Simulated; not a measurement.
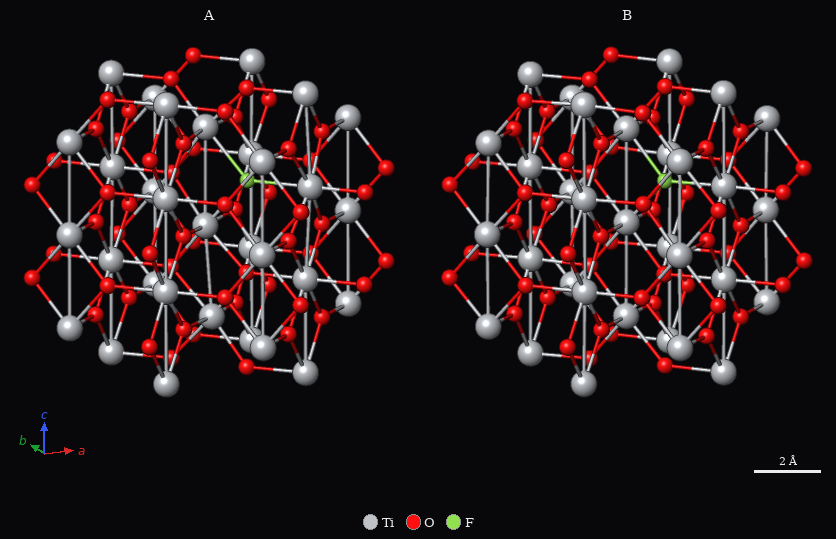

Two geometries of a defect cell of composition Ti24O47F, drawn at one scale. One is the start of a relaxation, the other its converged end. The picture is a ball-and-stick view of the atoms within 5.8 Å of the atom that moves most (axes of the cell of the calculation (origin shifted)), seen slightly off an axis.

Level of theory: DFT, PBEsol, PAW, plane waves. (plane-wave cutoff 420 eV; k-point mesh 1 × 1 × 1; mesh shifted by (0.25, 0.25, 0.25); collinear spin; atoms relaxed in a fixed cell; force threshold 0.03 eV/Å; at most 80 steps)

Which one is relaxed?

Answer. Structure A is the relaxed one. The largest move is that of a Ti atom, 0.16 Å along [−2 2 −3]. By element the largest moves are Ti 0.16 Å, O 0.07 Å, F 0.03 Å. The cell stays as it was. Some distances before and after: F–Ti 1.930 → 2.104 Å, Ti–Ti 2.965 → 3.111 Å, F–Ti 1.986 → 2.122 Å, O–Ti 1.937 → 1.817 Å. Bond angles that change, for instance: Ti–O–Ti 100.5° → 108.2°, Ti–O–Ti 129.0° → 135.9°, Ti–O–Ti 130.7° → 125.9°. The energy falls by 1.161 eV per cell of the calculation in 6 geometry steps. Largest force component: 3.2 eV/Å at the start, 0.022 eV/Å at the end.

Time and hardware: the PBEsol relaxation behind this (72 atoms in its input) took 10 s (wall time) on one NVIDIA GB200 GPU, with 8 threads of Arm Neoverse V2. Command: `dft run in.yaml --threads 8 --pin off --max-ram 118750MiB --runs-dir r --events-out ev --progress --plain --backend cuda --devices 0, --max-vram 170GiB`. The host was shared, and the program was a development build.
